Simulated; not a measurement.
# Transmission: linear Os chain; one Os replaced by Bi

The transmission of a linear Os chain; one Os replaced by Bi, at zero bias (PBE). The grey steps count the channels that the perfect lead has open at each energy, the most that could pass. Spin–orbit coupling is left out, which changes the bands of Bi strongly. Both spins are treated alike.

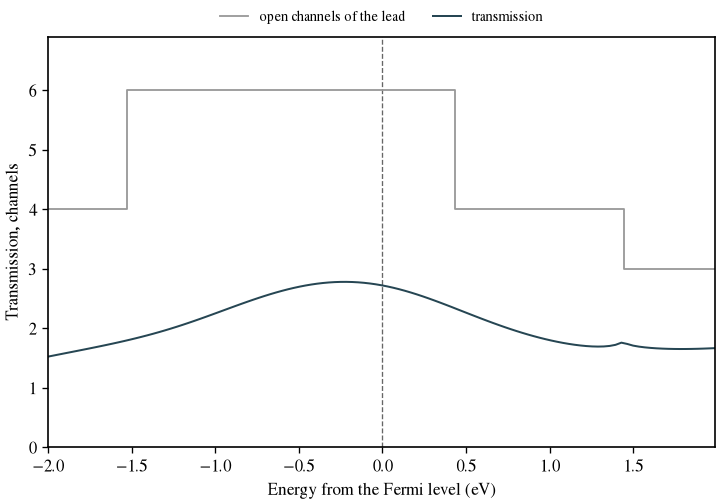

At the Fermi level the lead offers six channels for each spin, of which 2.72 get through. That makes a conductance of 2.72 G₀ (G₀ = 2e²/h). The leads are straight, evenly spaced chains, which a free chain of such atoms needn't be.

Unless a measurement is named, the values are calculated.

Run time: 33 s on 4 threads of Intel Xeon Platinum 8488C (Sapphire Rapids), shared host (SCF, transmission and DOS, PBE, BiOs11, 12 atoms, k-mesh 1×1×5, cutoff 420 eV).
